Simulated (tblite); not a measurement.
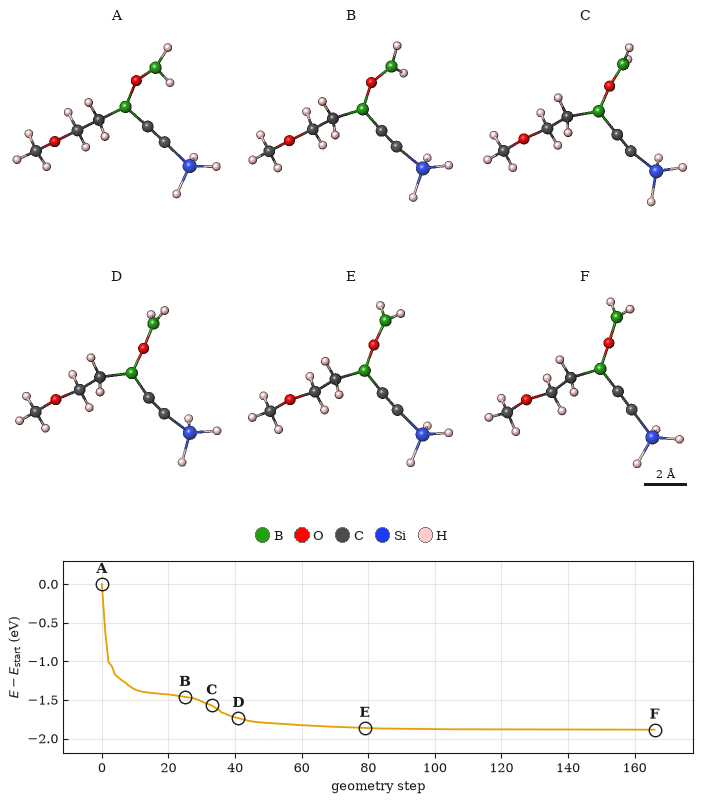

Frames of a relaxation of C$_{5}$H$_{12}$B$_{2}$O$_{2}$Si, marked on the history of the run. The picture is a ball-and-stick view, seen at a tilt.

All numbers below come from GFN2-xTB geometry optimisation, gas phase in tblite. 

Question: What happens along the run?

Answer: After 166 geometry steps the energy has fallen by 1.886 eV. The atom that moves furthest after the best rigid fit is an H atom (2.40 Å). Largest moves by element: H 2.40 Å, B 0.77 Å, O 0.59 Å, Si 0.56 Å, C 0.32 Å. Some distances before and after: B–O 1.492 → 1.305 Å, B–O 1.443 → 1.295 Å, C–H 1.120 → 1.088 Å, C–Si 1.821 → 1.849 Å. Bond angles that change, for instance: B–O–B 108.4° → 178.6°, C–O–C 104.4° → 113.0°, H–B–H 112.9° → 120.9°. The run took 1.6 s on 1 thread of Arm Neoverse V1, with other jobs on the host. From step 0 to 25: an H atom moves most (0.50 Å), energy −1.462 eV. From step 25 to 33: an H atom moves most (0.81 Å), energy −0.109 eV. From step 33 to 41: an H atom moves most (0.51 Å), energy −0.164 eV. From step 41 to 79: an H atom moves most (0.55 Å), energy −0.128 eV. From step 79 to 166: H atoms move most (0.37 Å), energy −0.023 eV.
